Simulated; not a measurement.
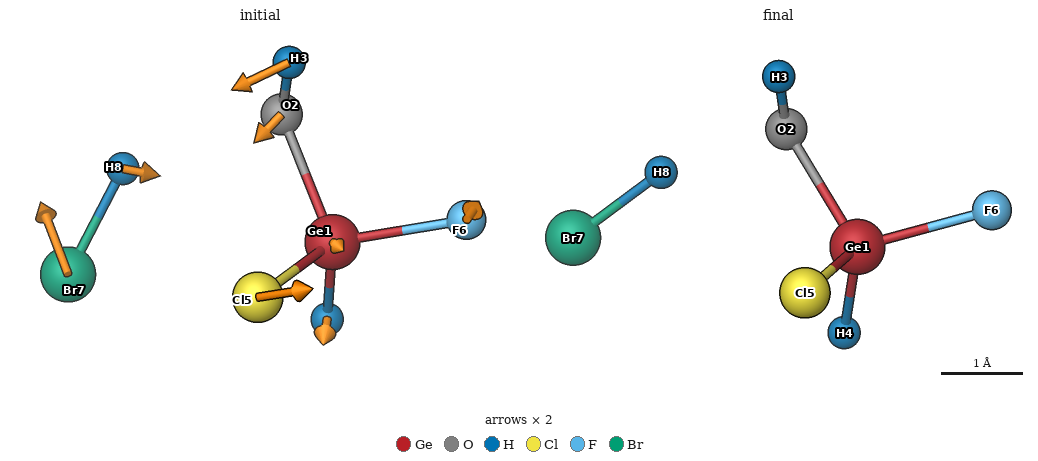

The structure of GeH3OBrClF before (left) and after (right) a relaxation, at one scale. The orange arrows give the displacements, 2 times their true length.

A ball-and-stick model, seen at a tilt.

The run was meant to prepare an end point of a later path (reaction) calculation, from a guessed geometry; whether the relaxed structure still is that end point isn't judged here.

All numbers below come from an electronic-structure code, RKS PBE-D4/def2-SVP.

Input file:
```yaml
crystal:
  periodic: [false, false, false]
  atoms:
    - { symbol: Ge, position_ang: [-0.117304, -0.107601, 0.003593] }
    - { symbol: O, position_ang: [-0.162526, -0.165142, 1.781629] }
    - { symbol: H, position_ang: [-1.070486, -0.315949, 2.108854] }
    - { symbol: H, position_ang: [1.328797, 0.026477, -0.479851] }
    - { symbol: Cl, position_ang: [-1.49588, 1.36826, -0.75065] }
    - { symbol: F, position_ang: [-0.774495, -1.63937, -0.527912] }
    - { symbol: Br, position_ang: [1.622811, 2.758747, 1.326052] }
    - { symbol: H, position_ang: [0.889984, 1.735279, 2.153085] }
basis:
  gaussian: { orbitals: def2-SVP }
hamiltonian:
  xc: pbe
  dispersion: d4
relax:
  f_tol: 0.03
  max_steps: 50
output:
  orbitals: {}
```

Run as
```bash
dft run input.yaml --threads 4 --pin off --max-ram 5120MiB --backend cpu --events-out ev --progress --plain --runs-dir out
```

Summarise the run.

The energy falls by 10.4 kJ/mol in 13 accepted moves (14 points after the start). Largest force component: 0.77 eV/Å at the start, 0.028 eV/Å at the end. The line search rejected the trial step at point 6 of the run, counted from 0. The forces were under the threshold at step 7 (counted from 0), but the run went on from there. The largest move after the best rigid fit is that of Br7, 0.59 Å. By element the largest moves are Br 0.59 Å, Cl 0.43 Å, H 0.41 Å, O 0.26 Å, F 0.24 Å, Ge 0.13 Å. Among the contacts that change: Br7–H8 1.506 → 1.462 Å, Ge1–O2 1.780 → 1.794 Å, Ge1–Cl5 2.156 → 2.151 Å. The run took 31 s on 4 threads of Intel(R) Xeon(R) Platinum 8259CL CPU @ 2.50GHz (Skylake/Cascade Lake), with other jobs on the host, peak memory 0.22 GiB.

Limits of the set-up: the start holds two separate molecules, 2.2 Å apart at their closest, whose relative position is a soft coordinate.
